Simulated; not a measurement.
**Geometry relaxation, with input and output: AlAsH (part 1 of 2)**

The run: geometry relaxation of AlAsH (slab, 3 atoms in the cell). Method and program: DFT PBE+D3(BJ), scalar-relativistic, plane waves, PAW, PAW set soft_1.

The run did not end well. The input holds or restrains some coordinates. Forces given for the steps count only the free coordinates. Figures and captions count atoms from 1; the log counts them from 0 in places.

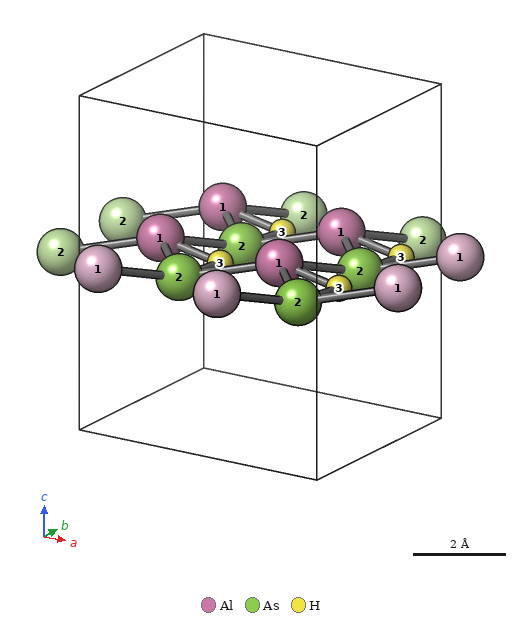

**Figure 1.** The structure as given in the input (ball-and-stick view of the 2 × 2 repeat of the cell, with the vacuum cut short, seen slightly off an axis; neighbours outside the cell are drawn fainter; atoms are numbered from 1 in the order of the input). An atom can appear more than once, as a periodic image.

## Input file
```yaml
crystal:
  lattice:
    - [4.0381638309, 0.0, 0.0]
    - [-2.0190819154, 3.4971524622, 0.0]
    - [0.0, 0.0, 15.958638677]
  atoms:
    - { symbol: Al, position: [0.3333333333, 0.6666666667, 0.2793871562] }
    - { symbol: As, position: [0.6666666667, 0.3333333333, 0.2506479457] }
    - { symbol: H, position: [0.7777777778, 0.7777777778, 0.2547674072], spin: 1.0 }
basis:
  ecutwfc: 420
kpoints:
  mp_grid: { grid: [9, 9, 1] }
hamiltonian:
  xc: pbe
  pseudopotentials: { kind: paw, paw: { folder: soft_1 } }
  dispersion: d3bj
scf:
  occupations: { method: gaussian, width: 0.05 }
output:
  forces: true
  eigenvalues: true
  populations: true
magnetization:
  spin_polarized: true
relax:
  adjacent_minimum: "off"
  f_tol: 0.025
  max_steps: 16
  constraints: [{ sites: [0, 1] }, { sites: [2], fix: xy }]
efield:
  axis: 3
  dipole_correction: true
  ramp_width: 0.04
```

Command:
```bash
dft run input.yaml --threads 1 --pin off --max-ram 3072MiB --backend cpu --events-out ev --progress --plain --runs-dir out
```

## The program's output
```
Engine: dft, aarch64-unknown-linux-gnu
Pseudopotentials: kind: paw
Pseudopotential: Al, paw, valence charge 3, recommended cutoff 420 eV (normal), [file]
Pseudopotential: As, paw, valence charge 15, recommended cutoff 420 eV (normal), [file]
Pseudopotential: H, paw, valence charge 1, recommended cutoff 420 eV (normal), [file]
Functional definition: PBE
  parameter kappa = 0.804
  parameter beta = 0.06672455060314922
  exchange = pbe_x(kappa = kappa, mu = beta*pi^2/3)
  correlation = pbe_c(beta = beta)
Crystal: 3 atoms, lattice volume = 225.369 Å³
Basis set: ecut = 420 eV, 4409 PW (Γ), exchange–correlation on 54×54×216 points (8 copies of the dense FFT grid, shifted against one another)
Bands: 14, of which v1, the nominal top of the filled ones, is band 10 counted from 1 (9 counted from 0)
Symmetry: 1 space group operations
k-points: 41 of 81 (time reversal used)
Non-local potential: Al, projectors of the file, l = 0: 2, l = 1: 2, l = 2: 1
Non-local potential: As, projectors of the file, l = 0: 2, l = 1: 2, l = 2: 3, l = 3: 1
Non-local potential: H, projectors of the file, l = 0: 2, l = 1: 1
PAW form: soft (Blöchl's): semilocal exchange-correlation on the pseudo side does not see the compensation charge
PAW one-centre angular grid: Al, 110 points (default); XC on 64 Gauss nodes
PAW one-centre angular grid: As, 590 points (default); XC on 64 Gauss nodes
PAW one-centre angular grid: H, 110 points (default); XC on 64 Gauss nodes
Initial density: superposition of atomic densities (neutral atoms: chi_scale 0, normalization atom)
Starting moments: Σ|m| = 1 μB on 1 of 3 sites
Initial wavefunctions: pseudopotential atomic-orbital guess
Functional: x = pbe(κ = 0.804, μ = 0.2195149727645171), c = pbe(β = 0.06672455060314922)
SCF iter   1: F=—  HF=-5407.649585 eV  |F-HF|=—  |Δ(HF+E_count)|=         —  Δρ=1.74e-2 (↑9.25e-3 ↓1.74e-2)  dr2=1.89e0  dr2_m=1.57e-1  M=0.413 μB ∫|m|=0.431 μB  β_m=0.30  ethr=3.10e-3  p=-0.000 e·Å  D=-1.28e-7 V/Å  ΔV_dip=0.00 eV  dr2_dipole=4.36e-2  V_vac-E_F(+/−)=5.58/5.58 eV  ⟨swp⟩=8.6  Hψ=8580  notcnv=0
efield: sawtooth ramp at fractional position 0.7450 (placed from the atoms, in the widest stretch of the axis that holds none; the zero of the levels goes with the place), width 0.0400; the density the first Hamiltonian is built on has a dipole p = -0.000 e·Å; the dipole correction subtracts the counter field D = -1.28e-7 V/Å, which shifts the + side's vacuum level by +0.00 eV against the − side's; the planar-averaged density in the ramp window peaks in size at 5.2e-7 e/Å³
preconditioner: auto → LDOS  [metal: Δε(μ)=0.022 eV  Ē_g=7.870 eV  σ=0.050 eV  W_gap=0.24  n_scr=14 (ndim 8)  ℏωp=6.5 eV  f_vac=0.675  D(μ)=1.30/eV (n_scr^D=4)]
spin=Collinear: LDOS preconditioning applied to the charge; magnetization (m = ρ↑ − ρ↓) channel mixes plain (no charge-response kernel on spin).
SCF iter   2: F=—  HF=-5407.668087 eV  |F-HF|=—  |Δ(HF+E_count)|=   1.85e-2  Δρ=1.48e-2 (↑6.15e-3 ↓1.48e-2)  dr2=9.00e-1  dr2_m=1.21e-1  M=0.259 μB ∫|m|=0.285 μB  β_m=0.30  ethr=3.10e-3  p=0.052 e·Å  D=4.15e-2 V/Å  ΔV_dip=-0.66 eV  dr2_dipole=3.38e-3  V_vac-E_F(+/−)=4.66/5.32 eV  ⟨swp⟩=2.5  Hψ=2392  notcnv=0  defer=34  κ⁻¹=1.0e0(r=1)
SCF iter   3: F=—  HF=-5407.571254 eV  |F-HF|=—  |Δ(HF+E_count)|=   9.68e-2  Δρ=1.01e-2 (↑3.90e-3 ↓1.01e-2)  dr2=1.68e-1  dr2_m=8.11e-2  M=0.219 μB ∫|m|=0.243 μB  β_m=0.30  ethr=3.10e-3  p=0.084 e·Å  D=6.73e-2 V/Å  ΔV_dip=-1.07 eV  dr2_dipole=2.65e-3  V_vac-E_F(+/−)=3.44/4.52 eV  ⟨swp⟩=3.4  Hψ=2643  notcnv=0  defer=34  κ⁻¹=4.9e-2(r=2)
SCF iter   4: F=—  HF=-5407.626275 eV  |F-HF|=—  |Δ(HF+E_count)|=   5.50e-2  Δρ=7.20e-3 (↑3.49e-3 ↓7.20e-3)  dr2=5.08e-2  dr2_m=5.16e-2  M=0.190 μB ∫|m|=0.210 μB  β_m=0.30  ethr=8.84e-4  p=0.058 e·Å  D=4.64e-2 V/Å  ΔV_dip=-0.74 eV  dr2_dipole=3.18e-4  V_vac-E_F(+/−)=3.32/4.06 eV  ⟨swp⟩=2.9  Hψ=2074  notcnv=0  defer=36  κ⁻¹=4.9e-3(r=3)
SCF iter   5: F=—  HF=-5407.669605 eV  |F-HF|=—  |Δ(HF+E_count)|=   4.33e-2  Δρ=5.80e-3 (↑2.71e-3 ↓5.80e-3)  dr2=3.85e-2  dr2_m=3.14e-2  M=0.154 μB ∫|m|=0.173 μB  β_m=0.30  ethr=2.67e-4  p=0.057 e·Å  D=4.59e-2 V/Å  ΔV_dip=-0.73 eV  dr2_dipole=2.28e-4  V_vac-E_F(+/−)=3.30/4.03 eV  ⟨swp⟩=2.1  Hψ=1550  notcnv=0  defer=35  κ⁻¹=7.5e-4(r=4)
SCF iter   6: F=—  HF=-5407.694806 eV  |F-HF|=—  |Δ(HF+E_count)|=   2.52e-2  Δρ=3.47e-3 (↑2.97e-3 ↓3.47e-3)  dr2=4.74e-3  dr2_m=2.09e-2  M=0.114 μB ∫|m|=0.134 μB  β_m=0.30  ethr=2.03e-4  p=0.051 e·Å  D=4.07e-2 V/Å  ΔV_dip=-0.65 eV  dr2_dipole=3.08e-4  V_vac-E_F(+/−)=3.37/4.02 eV  ⟨swp⟩=3.0  Hψ=1975  notcnv=0  defer=34  κ⁻¹=3.5e-5(r=5)
SCF iter   7: F=—  HF=-5407.708641 eV  |F-HF|=—  |Δ(HF+E_count)|=   1.38e-2  Δρ=2.75e-3 (↑2.32e-3 ↓2.75e-3)  dr2=1.63e-3  dr2_m=1.30e-2  M=0.089 μB ∫|m|=0.109 μB  β_m=0.30  ethr=2.50e-5  p=0.057 e·Å  D=4.55e-2 V/Å  ΔV_dip=-0.73 eV  dr2_dipole=8.19e-9  V_vac-E_F(+/−)=3.29/4.02 eV  ⟨swp⟩=2.2  Hψ=1982  notcnv=0  defer=33  κ⁻¹=3.5e-5(r=6)
SCF iter   8: F=—  HF=-5407.717447 eV  |F-HF|=—  |Δ(HF+E_count)|=   8.81e-3  Δρ=1.99e-3 (↑1.99e-3 ↓1.99e-3)  dr2=1.84e-4  dr2_m=8.17e-3  M=0.071 μB ∫|m|=0.090 μB  β_m=0.46  ethr=8.57e-6  p=0.057 e·Å  D=4.59e-2 V/Å  ΔV_dip=-0.73 eV  dr2_dipole=6.75e-7  V_vac-E_F(+/−)=3.29/4.03 eV  ⟨swp⟩=2.3  Hψ=1850  notcnv=0  defer=33
Mixer restart at iter 8: flushing history
spin-set hold released at iteration 8 (site moments contracting): the magnetisation degrees of freedom join the quasi-Newton model from the next iteration; the mixer history was flushed
SCF iter   9: F=—  HF=-5407.724936 eV  |F-HF|=—  |Δ(HF+E_count)|=   7.49e-3  Δρ=1.37e-3 (↑1.37e-3 ↓1.37e-3)  dr2=1.28e-4  dr2_m=3.86e-3  M=0.046 μB ∫|m|=0.064 μB  β_m=0.63  ethr=9.69e-7  p=0.057 e·Å  D=4.57e-2 V/Å  ΔV_dip=-0.73 eV  dr2_dipole=2.55e-6  V_vac-E_F(+/−)=3.29/4.02 eV  ⟨swp⟩=2.8  Hψ=1746  notcnv=0  defer=33
density mixer auto → msr1: a metal under ldos (density of states about μ 0.75 of a free-electron gas's, 14 screened modes)
SCF iter  10: F=—  HF=-5407.732177 eV  |F-HF|=—  |Δ(HF+E_count)|=   7.24e-3  Δρ=1.57e-4 (↑1.57e-4 ↓1.45e-4)  dr2=2.50e-5  dr2_m=4.49e-5  M=0.006 μB ∫|m|=0.013 μB  β_m=0.73  ethr=6.74e-7  p=0.055 e·Å  D=4.44e-2 V/Å  ΔV_dip=-0.71 eV  dr2_dipole=3.14e-6  V_vac-E_F(+/−)=3.32/4.03 eV  ⟨swp⟩=3.6  Hψ=2648  notcnv=0  defer=34
SCF iter  11: F=—  HF=-5407.732344 eV  |F-HF|=—  |Δ(HF+E_count)|=   1.67e-4  Δρ=7.72e-5 (↑7.23e-5 ↓7.72e-5)  dr2=1.55e-5  dr2_m=1.07e-5  M=0.005 μB ∫|m|=0.009 μB  β_m=0.78  ethr=8.22e-8  p=0.056 e·Å  D=4.51e-2 V/Å  ΔV_dip=-0.72 eV  dr2_dipole=2.93e-6  V_vac-E_F(+/−)=3.32/4.04 eV  ⟨swp⟩=11.9  Hψ=7152  notcnv=0
SCF iter  12: F=—  HF=-5407.732390 eV  |F-HF|=—  |Δ(HF+E_count)|=   4.68e-5  Δρ=3.90e-5 (↑3.78e-5 ↓3.90e-5)  dr2=1.06e-6  dr2_m=2.92e-6  M=0.003 μB ∫|m|=0.005 μB  β_m=0.76  ethr=8.14e-8  p=0.056 e·Å  D=4.46e-2 V/Å  ΔV_dip=-0.71 eV  dr2_dipole=6.11e-8  V_vac-E_F(+/−)=3.32/4.04 eV  ⟨swp⟩=8.8  Hψ=5825  notcnv=0
SCF iter  13: F=—  HF=-5407.732403 eV  |F-HF|=—  |Δ(HF+E_count)|=   1.25e-5  Δρ=1.44e-5 (↑1.40e-5 ↓1.44e-5)  dr2=4.71e-8  dr2_m=4.11e-7  M=0.001 μB ∫|m|=0.002 μB  β_m=0.88  ethr=5.60e-9  p=0.056 e·Å  D=4.46e-2 V/Å  ΔV_dip=-0.71 eV  dr2_dipole=7.95e-9  V_vac-E_F(+/−)=3.32/4.04 eV  ⟨swp⟩=7.0  Hψ=5214  notcnv=0
SCF iter  14: F=—  HF=-5407.732406 eV  |F-HF|=—  |Δ(HF+E_count)|=   2.72e-6  Δρ=3.52e-6 (↑3.52e-6 ↓3.47e-6)  dr2=2.31e-8  dr2_m=2.15e-8  M=0.000 μB ∫|m|=0.000 μB  β_m=0.90  ethr=2.48e-10  p=0.056 e·Å  D=4.46e-2 V/Å  ΔV_dip=-0.71 eV  dr2_dipole=3.17e-10  V_vac-E_F(+/−)=3.32/4.04 eV  ⟨swp⟩=6.2  Hψ=4616  notcnv=0
SCF iter  15: F=-5407.732406 eV  HF=-5407.732406 eV  |F-HF|=3.81e-9  |Δ(HF+E_count)|=   1.60e-7  Δρ=1.14e-6 (↑9.82e-7 ↓1.14e-6)  dr2=4.11e-9  dr2_m=1.67e-9  M=0.000 μB ∫|m|=0.000 μB  ethr=1.22e-10  p=0.056 e·Å  D=4.46e-2 V/Å  ΔV_dip=-0.71 eV  dr2_dipole=2.62e-11  V_vac-E_F(+/−)=3.32/4.04 eV  ⟨swp⟩=4.9  Hψ=4019  notcnv=0
WARN: the starting moments were not kept: the SCF closed with an absolute magnetisation of 1.0e-4 μB, where they sum to 1 μB in size (1 site). That is at most 0.1 of that sum. Measured as dr2_m measures the in/out step, that magnetisation stands 1.2e-9 eV from none, at or under the dr2_threshold of 1.6e-5 eV: it is no larger than a step whose dr2_m would equal this threshold. The system may hold no moment; this SCF shows only that its start led to no more than that. To try another start: raise the starting moments (crystal.atoms[].spin, magnetization.per_species, magnetization.initial_magnetization, or on a non-collinear deck that types none of these the spinor_matrix: blocks that start its atoms; where the total moment is fixed, keep their sum and leave initial_magnetization as it is; typed ones take the place of any that the run laid by itself, positive ones on a crystal's lanthanoids without a Hubbard term where scf.initial_density.shell_occupations: [] is typed) or, if the notice of its spin-set hold's release reads "site moments contracting" or "site moments show no strong build", lengthen the hold (scf.mixing.spin_hold: { on: { confirm: 4 } }). Each may lead to a state that holds a moment. A second SCF, from the converged charge density, with the starting moments and any scf.initial_density.shell_occupations laid on it anew, would have followed, and was not run: the deck does not ask for one (magnetization.retry_lost_moments is false, the default). To let it run, set magnetization.retry_lost_moments: true and run the deck again, where that key's refused combinations let it; where memory then withholds it, that run's warning says so.
SCF 1 converged in 15 iterations: F = -5407.732406 eV  dr2 = 4.11e-9
  greatest PAW one-centre occupation: 0.999 electrons in one spin orbital (limit 2), on the As atom at site 1 (counted from 0), in its partial waves of l = 2
relax step   1: F+E_penalty+E_count = -5407.73240581 eV  Δ(F+E_penalty+E_count) = +0.000e0 eV  max|allowed force component| = 3.013e-1 eV/Å  Δτ_max = 0.0000 Å  (15 SCF iters, dr2 threshold 1.56e-5 eV, accepted)
Initial density: handed on by an earlier stage of this run
Starting moments: Σ|m| = 1 μB on 1 of 3 sites; this step starts from the density that it was given
Initial wavefunctions: those handed on with the density
iter 1 solved again at ethr=8.10e-5 eV; its pass at ethr=3.10e-3 eV (dr2=1.54e-2 eV) is discarded
SCF iter   1: F=—  HF=-5407.716132 eV  |F-HF|=—  |Δ(HF+E_count)|=         —  Δρ=4.81e-3 (↑1.88e-3 ↓4.81e-3)  dr2=1.56e-2  dr2_m=2.16e-2  M=0.007 μB ∫|m|=0.055 μB  β_m=0.30  ethr=8.10e-5  p=0.056 e·Å  D=4.46e-2 V/Å  ΔV_dip=-0.71 eV  dr2_dipole=1.05e-4  V_vac-E_F(+/−)=3.33/4.04 eV  ⟨swp⟩=1.8  Hψ=5525  notcnv=0  defer=30
efield: sawtooth ramp at fractional position 0.7450 (handed on by an earlier solve), width 0.0400; the density the first Hamiltonian is built on has a dipole p = 0.056 e·Å; the dipole correction subtracts the counter field D = 4.46e-2 V/Å, which shifts the + side's vacuum level by -0.71 eV against the − side's; the planar-averaged density in the ramp window peaks in size at 1.3e-6 e/Å³
preconditioner: auto → none  [insulator: Δε(μ)=0.097 eV  Ē_g=9.118 eV  σ=0.050 eV  W_gap=0.65  n_scr=14 (ndim 8)  ℏωp=7.4 eV  f_vac=0.700  D(μ)=0.51/eV (n_scr^D=2)  ε∞_Penn≈1.7]
SCF iter   2: F=—  HF=-5407.741107 eV  |F-HF|=—  |Δ(HF+E_count)|=   2.50e-2  Δρ=3.48e-3 (↑1.51e-3 ↓3.48e-3)  dr2=6.36e-3  dr2_m=1.22e-2  M=0.005 μB ∫|m|=0.043 μB  β_m=0.32  ethr=8.10e-5  p=0.060 e·Å  D=4.85e-2 V/Å  ΔV_dip=-0.77 eV  dr2_dipole=1.35e-4  V_vac-E_F(+/−)=3.31/4.09 eV  ⟨swp⟩=2.1  Hψ=1777  notcnv=0  defer=30  κ⁻¹=1.0e0(r=1)
density mixer auto → broyden: gapped, with few screened modes (density of states about μ 0.77 of a free-electron gas's, 14 screened modes)
SCF iter   3: F=—  HF=-5407.765881 eV  |F-HF|=—  |Δ(HF+E_count)|=   2.48e-2  Δρ=1.60e-3 (↑8.33e-4 ↓1.60e-3)  dr2=1.72e-3  dr2_m=2.97e-3  M=0.003 μB ∫|m|=0.024 μB  β_m=0.40  ethr=3.35e-5  p=0.049 e·Å  D=3.97e-2 V/Å  ΔV_dip=-0.63 eV  dr2_dipole=2.11e-4  V_vac-E_F(+/−)=3.39/4.02 eV  ⟨swp⟩=2.3  Hψ=1897  notcnv=0  defer=30  κ⁻¹=5.9e-1(r=2)
SCF iter   4: F=—  HF=-5407.773214 eV  |F-HF|=—  |Δ(HF+E_count)|=   7.33e-3  Δρ=3.89e-4 (↑3.89e-4 ↓2.62e-4)  dr2=1.42e-4  dr2_m=2.04e-4  M=0.002 μB ∫|m|=0.010 μB  β_m=0.96  ethr=9.03e-6  p=0.053 e·Å  D=4.22e-2 V/Å  ΔV_dip=-0.67 eV  dr2_dipole=1.71e-8  V_vac-E_F(+/−)=3.37/4.05 eV  ⟨swp⟩=2.4  Hψ=1940  notcnv=0  defer=30  κ⁻¹=1.4e-2(r=3)
SCF iter   5: F=—  HF=-5407.773783 eV  |F-HF|=—  |Δ(HF+E_count)|=   5.69e-4  Δρ=9.13e-5 (↑9.13e-5 ↓4.43e-5)  dr2=2.05e-5  dr2_m=6.42e-6  M=0.001 μB ∫|m|=0.002 μB  β_m=0.51  ethr=7.47e-7  p=0.053 e·Å  D=4.24e-2 V/Å  ΔV_dip=-0.68 eV  dr2_dipole=3.35e-7  V_vac-E_F(+/−)=3.36/4.04 eV  ⟨swp⟩=2.7  Hψ=1631  notcnv=0  defer=30  κ⁻¹=3.1e-3(r=4)
iter 6 did not close the SCF: its close was put off for a magnetic moment that had not settled (scf_convergence_deferred on its scf_iter line)
SCF iter   6: F=-5407.773794 eV  HF=-5407.773793 eV  |F-HF|=1.55e-6  |Δ(HF+E_count)|=   9.53e-6  Δρ=2.19e-5 (↑2.11e-5 ↓2.19e-5)  dr2=8.03e-7  dr2_m=8.27e-7  M=0.000 μB ∫|m|=0.001 μB  β_m=0.67  ethr=2.99e-8  p=0.053 e·Å  D=4.27e-2 V/Å  ΔV_dip=-0.68 eV  dr2_dipole=2.52e-9  V_vac-E_F(+/−)=3.36/4.04 eV  ⟨swp⟩=10.2  Hψ=6446  notcnv=0  κ⁻¹=6.7e-5(r=5)
iter 7 did not close the SCF: its close was put off for a magnetic moment that had not settled (scf_convergence_deferred on its scf_iter line)
SCF iter   7: F=-5407.773795 eV  HF=-5407.773795 eV  |F-HF|=2.02e-7  |Δ(HF+E_count)|=   1.94e-6  Δρ=5.88e-6 (↑3.96e-6 ↓5.88e-6)  dr2=7.95e-8  dr2_m=2.29e-8  M=0.000 μB ∫|m|=0.000 μB  β_m=0.64  ethr=4.23e-9  p=0.053 e·Å  D=4.28e-2 V/Å  ΔV_dip=-0.68 eV  dr2_dipole=2.01e-10  V_vac-E_F(+/−)=3.36/4.04 eV  ⟨swp⟩=4.4  Hψ=4723  notcnv=0  κ⁻¹=1.5e-6(r=6)
iter 8 did not close the SCF: its close was put off for a magnetic moment that had not settled (scf_convergence_deferred on its scf_iter line)
SCF iter   8: F=-5407.773795 eV  HF=-5407.773795 eV  |F-HF|=5.78e-8  |Δ(HF+E_count)|=   1.92e-7  Δρ=1.85e-6 (↑1.85e-6 ↓1.12e-6)  dr2=6.17e-9  dr2_m=2.55e-9  M=0.000 μB ∫|m|=0.000 μB  β_m=0.30  ethr=4.18e-10  p=0.053 e·Å  D=4.28e-2 V/Å  ΔV_dip=-0.68 eV  dr2_dipole=9.15e-14  V_vac-E_F(+/−)=3.36/4.04 eV  ⟨swp⟩=2.1  Hψ=3709  notcnv=0  κ⁻¹=2.1e-7(r=7)
SCF iter   9: F=-5407.773795 eV  HF=-5407.773795 eV  |F-HF|=5.65e-9  |Δ(HF+E_count)|=   5.60e-8  Δρ=6.28e-7 (↑5.86e-7 ↓6.28e-7)  dr2=5.05e-10  dr2_m=6.16e-10  M=0.000 μB ∫|m|=0.000 μB  ethr=3.25e-11  p=0.053 e·Å  D=4.28e-2 V/Å  ΔV_dip=-0.68 eV  dr2_dipole=4.59e-14  V_vac-E_F(+/−)=3.36/4.04 eV  ⟨swp⟩=2.0  Hψ=3685  notcnv=0
the starting moments were not kept: the SCF closed with an absolute magnetisation of 2.0e-5 μB, where they sum to 1 μB in size (1 site). That is at most 0.1 of that sum. Measured as dr2_m measures the in/out step, that magnetisation stands 5.7e-11 eV from none, at or under the dr2_threshold of 5.7e-6 eV: it is no larger than a step whose dr2_m would equal this threshold.
SCF 2 converged in 9 iterations: F = -5407.773795 eV  dr2 = 5.05e-10
[... from here on the iterations of each SCF are left out, up to the last one ...]
```

The PBE+D3(BJ) relaxation behind this (3 atoms in its input) was stopped at its time limit after 3.3 min of wall time on one thread of Arm Neoverse V2, with a peak memory of 0.57 GiB. The host was shared with other jobs. The program was a development build.
